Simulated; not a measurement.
# Simulated scanning tunnelling microscopy of Pd(221)

Constant-current images of Pd(221), simulated with PBE, 22 × 8 k-points in the plane, at a sample bias of −0.7 V and +0.7 V. Heights count from the topmost atom.

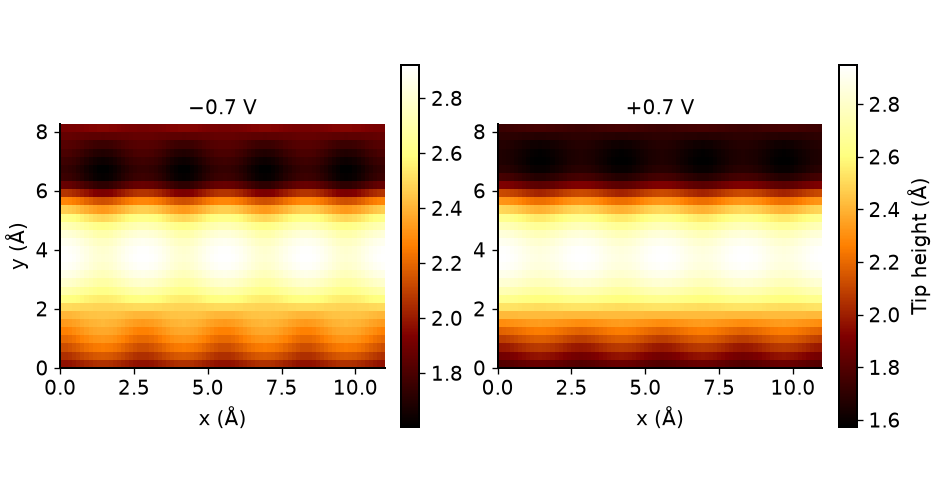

At −0.7 V, where electrons tunnel out of filled states of the sample, the tip stands highest along rows of Pd atoms, the edges of this face's steps, and its height varies by 1.31 Å. At +0.7 V, where electrons tunnel into empty states of the sample, the tip stands highest along rows of Pd atoms, the edges of this face's steps, and its height varies by 1.37 Å. Both polarities show the maximum at the same kind of site. The images rest on the density of states at the tip's centre (Tersoff–Hamann), without a real tip's shape or forces.

Cost of the run (SCF and DOS, PBE, Pd, 14 atoms, k-mesh 22×8×1, cutoff 420 eV): 5.3 min of wall time on 4 threads of Arm Neoverse V1, shared host.
